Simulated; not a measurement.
# Si3SnSe4: one candidate of a structure search

The task: take a trial cell of Si3SnSe4 to zero force and stress.

Computed with an electronic-structure code (DFT PBE, scalar-relativistic, plane waves, PAW, unless a step's input says otherwise).

2 further runs of the same task are left out: 1 that didn't finish, 1 set aside as unsound or not needed.

### 1 Starting point

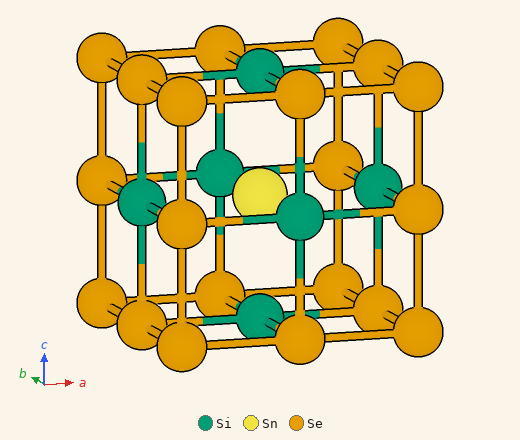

The starting structure, seen slightly off an axis (silicon teal, tin yellow, selenium amber). Atoms on the faces are drawn again on the opposite ones.

Coordinates:

```cif
data_structure
_symmetry_space_group_name_H-M 'P 1'
_symmetry_Int_Tables_number 1
_cell_length_a 5.1886
_cell_length_b 5.1886
_cell_length_c 5.1886
_cell_angle_alpha 90.000
_cell_angle_beta 90.000
_cell_angle_gamma 90.000
_cell_volume 139.69
loop_
_atom_site_label
_atom_site_type_symbol
_atom_site_fract_x
_atom_site_fract_y
_atom_site_fract_z
_atom_site_occupancy
Si1 Si 0.00000 0.50000 0.50000 1
Si2 Si 0.50000 0.00000 0.50000 1
Si3 Si 0.50000 0.50000 0.00000 1
Sn1 Sn 0.50000 0.50000 0.50000 1
Se1 Se 0.50000 0.00000 0.00000 1
Se2 Se 0.00000 0.50000 0.00000 1
Se3 Se 0.00000 0.00000 0.50000 1
Se4 Se 0.00000 0.00000 0.00000 1
```

A structure generator made this guess: random cell by space group and Wyckoff sites (Pm-3m, No. 221). Lengths come from tabulated atomic sizes and are only a guess.

### 2 The guess as it stands, on a coarse mesh

input.yaml reads:

```yaml
crystal:
  lattice:
    - [5.18864355, 0.0, 0.0]
    - [0.0, 5.18864355, 0.0]
    - [0.0, 0.0, 5.18864355]
  atoms:
    - { symbol: Si, position: [0.0, 0.5, 0.5] }
    - { symbol: Si, position: [0.5, 0.0, 0.5] }
    - { symbol: Si, position: [0.5, 0.5, 0.0] }
    - { symbol: Sn, position: [0.5, 0.5, 0.5] }
    - { symbol: Se, position: [0.5, 0.0, 0.0] }
    - { symbol: Se, position: [0.0, 0.5, 0.0] }
    - { symbol: Se, position: [0.0, 0.0, 0.5] }
    - { symbol: Se, position: [0.0, 0.0, 0.0] }
basis:
  ecutwfc: 420
kpoints:
  mp_grid: { grid: [4, 4, 4] }
hamiltonian:
  xc: pbe
scf:
  occupations: { method: gaussian, width: 0.1 }
  lower_state_search: "off"
output:
  forces: true
  stress: true
  eigenvalues: true
```

On the command line:

```console
$ dft run input.yaml --threads 1 --pin off --max-ram 2048MiB --backend cpu --events-out ev --progress --plain --runs-dir out
```

The program printed, shortened:

```text
[...]
SCF converged after 9 iterations
Free energy (F): -29804.052870 eV
[...]
E sigma→0 (E₀):  -29804.031222 eV
Entropy (-TS):   -0.043295 eV (-5.412 meV/atom)
Fermi energy:    13.002639 eV
[...]
--- Forces (eV/Å), atoms counted from 1 ---
  atom   1  Si     0.00000000     0.00000000    -0.00000000
  atom   2  Si    -0.00000000     0.00000000     0.00000000
  atom   3  Si    -0.00000000    -0.00000000     0.00000000
  atom   4  Sn     0.00000000    -0.00000000     0.00000000
  atom   5  Se     0.00000000    -0.00000000    -0.00000000
  atom   6  Se     0.00000000    -0.00000000    -0.00000000
  atom   7  Se     0.00000000     0.00000000    -0.00000000
  atom   8  Se     0.00000000     0.00000000    -0.00000000
[...]
--- Stress (GPa, compression-positive) ---
       21.660847       0.000000       0.000000
        0.000000      21.660847       0.000000
        0.000000       0.000000      21.660847
  P = ⅓ Tr σ = 21.6608 GPa (216.608 kbar)
--- Band table (eV; the first three rows and the last of 10) ---
[...]
```

Wall time 9.4 s (1 thread of AMD EPYC 7R43 (Zen 3), shared host); peak memory 0.46 GiB.

The probe gives pressure 21.7 GPa, largest force 0.00 eV/Å, gap on this mesh none (metal). A cheap, loose relaxation comes first.

[end of part 1 of 3]
